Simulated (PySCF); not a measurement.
The calculation's input:

```
{"job": {"kind": "nmr", "xc": "PBE0", "basis": "pcSseg-1"}, "charge": 0, "multiplicity": 1}
C     -2.016919    -0.482730     0.540274
C     -0.529640    -0.558048     0.395182
C      0.215421     0.349991    -0.227701
C     -0.318800     1.593392    -0.882072
O      1.579648     0.293648    -0.372556
C      2.267906    -0.804271     0.165762
H     -2.463576    -1.445132     0.292753
H     -2.286829    -0.251065     1.571796
H     -2.447171     0.275918    -0.105433
H     -0.076450    -1.423046     0.855277
H      0.519852     2.169026    -1.263699
H     -0.871427     2.200230    -0.168204
H     -0.978656     1.342340    -1.710473
H      3.316754    -0.650179    -0.083336
H      1.925922    -1.747531    -0.273245
H      2.156366    -0.853599     1.254264
```

Run with:

```sh
OMP_NUM_THREADS=1 python probes_run.py task.json out
```

Geometry: GFN2-xTB.

All numbers below come from PySCF, PBE0/pcSseg-1, SCF density, gas phase, non-relativistic.

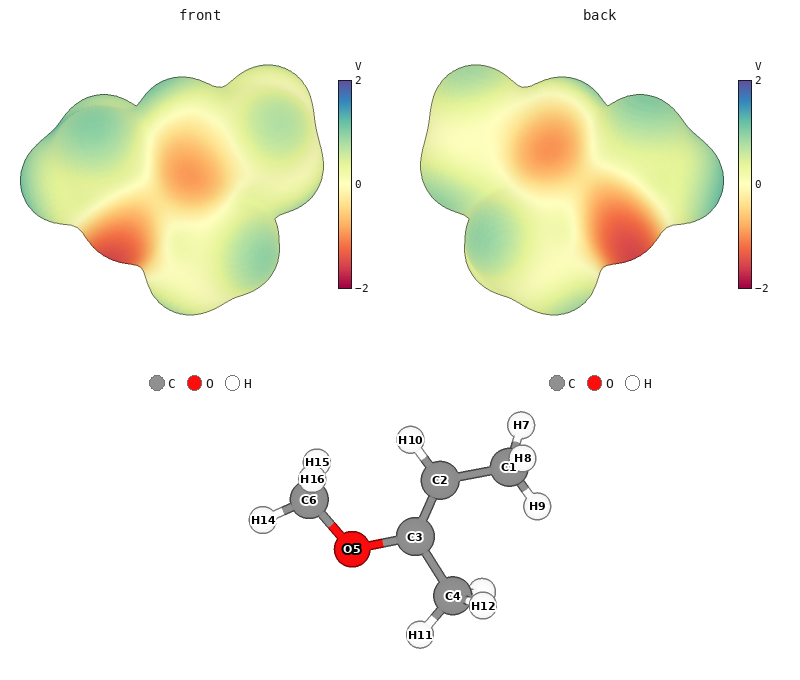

C5H10O (SMILES C/C=C(\C)OC). The molecular electrostatic potential painted on the density surface at 0.004 e/bohr³, seen from the front and from behind; red is negative and blue positive. The bare structure is drawn below in the same view.

Q: Describe the electrostatic potential map.

A: The most negative region (about −1.5 V) lies over O5, the most positive (about +1.1 V) over C6 and H14. O5 is a likely acceptor of a hydrogen bond.

Run time: the PBE0/pcSseg-1 NMR shielding run behind this (16 atoms in its input) needed 22 s of wall time on one thread (processor not recorded).
